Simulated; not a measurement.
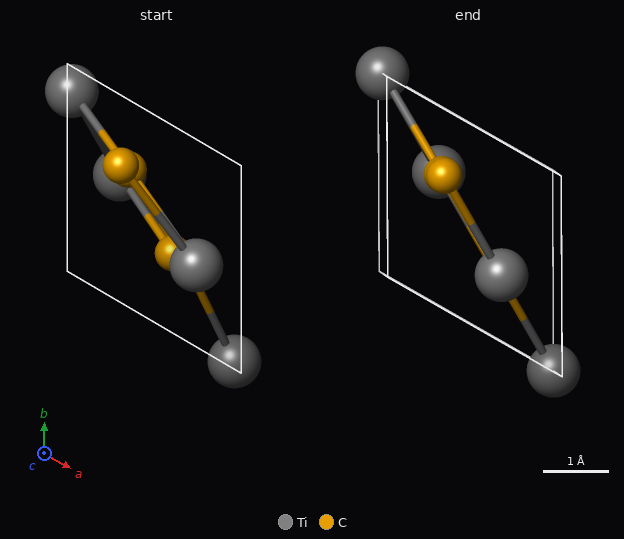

The structure of solid TiC (a generated structure, set up in P1) (coarse preliminary run) before (left) and after (right) a relaxation, at one scale.

The picture is a ball-and-stick view of the cell of the calculation, seen along the c axis.

Level of theory: DFT PBE, scalar-relativistic, plane waves, PAW. Set-up: plane-wave cutoff 420 eV; k-point mesh 12 × 12 × 2; occupations gaussian; smearing width 0.2 eV; no spin polarisation; cell and atoms relaxed; force threshold 0.025 eV/Å; at most 60 steps.

Question: What changed between the two?

Answer: The run was cut off at its time limit before the relaxation converged, so the last structure is only a point on the way. After 4 geometry steps the energy has fallen by 721 meV per atom. The largest force component goes from 7 to 0.0072 eV/Å. The pressure goes from 22.27 to −0.50 GPa. A Ti atom moves most relative to the cell: 0.42 Å roughly along [−1 3 0]. By element the largest moves are Ti 0.42 Å, C 0.34 Å. Cell: a 3.112 → 3.100 Å (−0.4 %), b 3.203 → 3.101 Å (−3.2 %), c 9.625 → 9.809 Å (+1.9 %), α 88.9° → 90.0°, β 91.9° → 90.0°, γ 120.4° → 120.0°. Volume −1.3 %. Among the contacts that change: C–Ti 2.824 → 2.167 Å, C–Ti 2.639 → 2.167 Å, Ti–Ti 2.588 → 3.036 Å, C–C 2.029 → 2.462 Å. New bonds form: C–Ti (2.82 → 2.17 Å). Among the angles between lasting bonds that change: Ti–C–Ti 152.6° → 179.8°, Ti–C–Ti 114.2° → 88.8°, Ti–C–Ti 115.8° → 91.1°. The space group (tolerance 0.01 Å) goes from P1 (No. 1) to P6_3/mmc (No. 194). The run took 5.1 min on 1 thread of Intel(R) Xeon(R) Platinum 8259CL CPU @ 2.50GHz (Skylake/Cascade Lake) (shared host), peak memory 0.68 GiB.
